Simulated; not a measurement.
# Layer-resolved density of states of Y/Pd(110)

The density of states of Y/Pd(110), projected onto the atoms of each layer (PBE, 4 × 6 k-points in the plane). Symbols along the top name the layers, the dashed line is the Fermi level. The brightest or darkest 1 % of values share one colour.

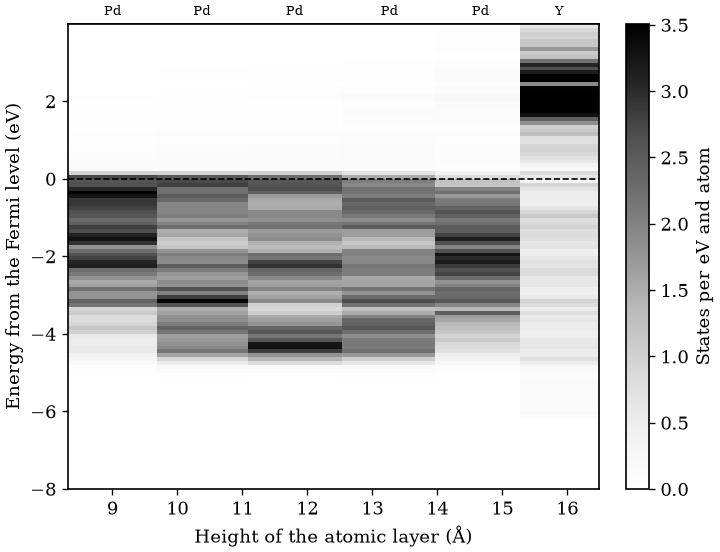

Within 1 eV of the Fermi level the Pd layer at 9.0 Å has the most states, 1.66 per eV and atom, and the Y layer at 15.9 Å (one atom a cell, where full layers have four) the fewest, 0.67. There is one Y atom to 42.8 Å² of surface. Y sits on the upper face alone, in hollows; whether it would rather sit elsewhere isn't told here. The lower face is bare.

Unless a measurement is named, the values are calculated.

Run time: 16 min on 4 threads of Intel Xeon Platinum 8259CL at 2.50GHz (Skylake/Cascade Lake), shared host (relaxation of atoms and DOS, PBE, YPd20, 21 atoms, k-mesh 4×6×1, cutoff 420 eV).
